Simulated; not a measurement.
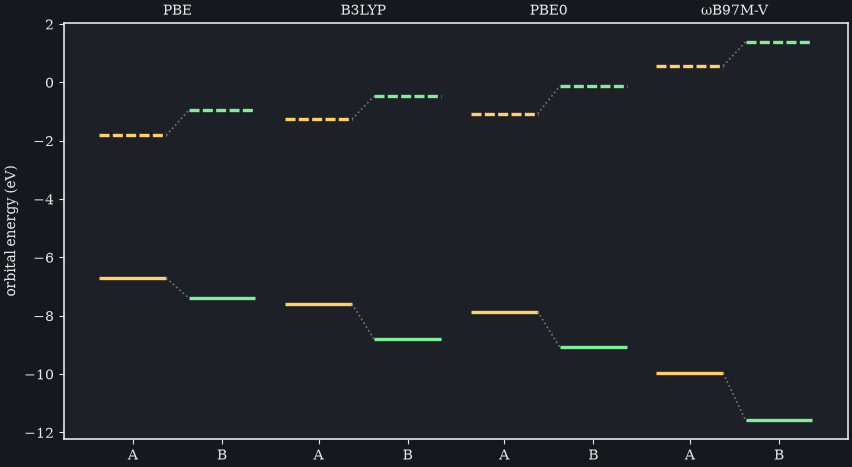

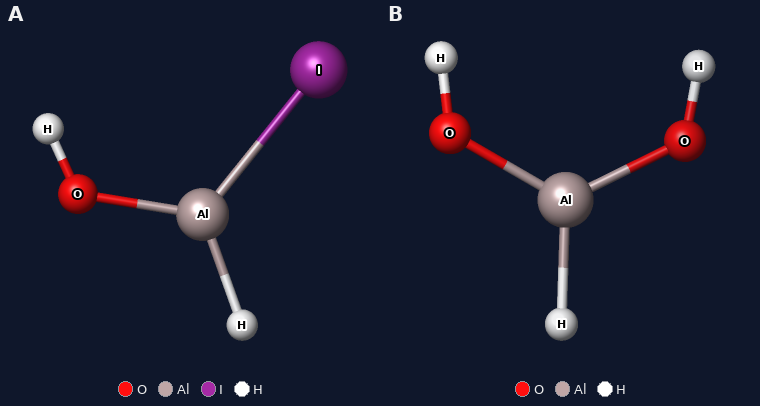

One change: A, AlH₂OI (SMILES [OH][AlH][I]), becomes B, AlH₃O₂ (SMILES [OH][AlH][OH]). I on Al is replaced by OH. HOMO (solid) and LUMO (dashed) computed in def2-TZVPP at PBE0-D4/def2-TZVP geometries, both minima by their frequencies, gas phase. Empty levels above zero depend strongly on the basis.

### What does the change do to HOMO and LUMO?

PBE: the HOMO falls by 0.68 eV, the LUMO rises by 0.86 eV, and the separation goes from 4.89 to 6.43 eV. B3LYP: the HOMO falls by 1.22 eV, the LUMO rises by 0.80 eV, and the separation goes from 6.33 to 8.34 eV. PBE0: the HOMO falls by 1.23 eV, the LUMO rises by 0.96 eV, and the separation goes from 6.78 to 8.96 eV. ωB97M-V: the HOMO falls by 1.61 eV, the LUMO rises by 0.82 eV, and the separation goes from 10.54 to 12.97 eV.

### Do the functionals agree on the effect?

They agree on the direction for both levels; the HOMO shift lies between −1.61 and −0.68 eV and the LUMO shift between 0.80 and 0.96 eV, while the separations themselves differ by up to 6.5 eV between functionals.

Note: core potentials past krypton; spin-orbit coupling is left out, and with I it can shift these values.
